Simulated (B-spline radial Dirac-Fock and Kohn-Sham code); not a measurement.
Sg⁵⁺. Computed with a radial B-spline solver: a Dirac–Hartree–Slater potential; 1 + βP₂(cos θ) + (δ + γ cos²θ) sin θ cos φ with E1 and E1–E2 terms. Open shells are averaged over j.

Before looking at the plot, say what to expect. Its caption: Angular distribution of photoelectrons from N1 (4s) in the plane of the polarisation E (up) and the photon direction k (right), relative to an isotropic one.

At 2.56 keV, β = 0.799, γ = 1.055 and δ = 0.028. At 5.60 keV, β = 1.378, γ = 1.040 and δ = −0.003. At 12.4 keV, β = 1.597, γ = 0.276 and δ = −0.016. At 12.4 keV the emission 45° forward of E is 1.1 times that 45° backward, and the lobe peaks 3.0° from E towards k.

Here it is:

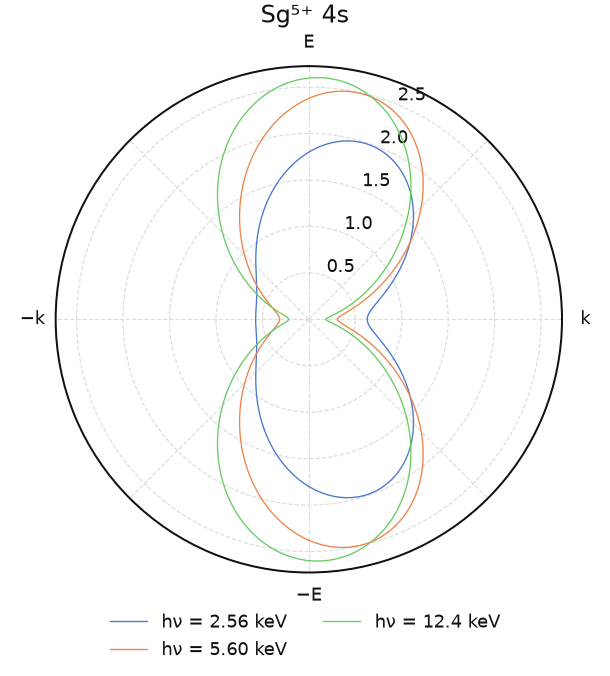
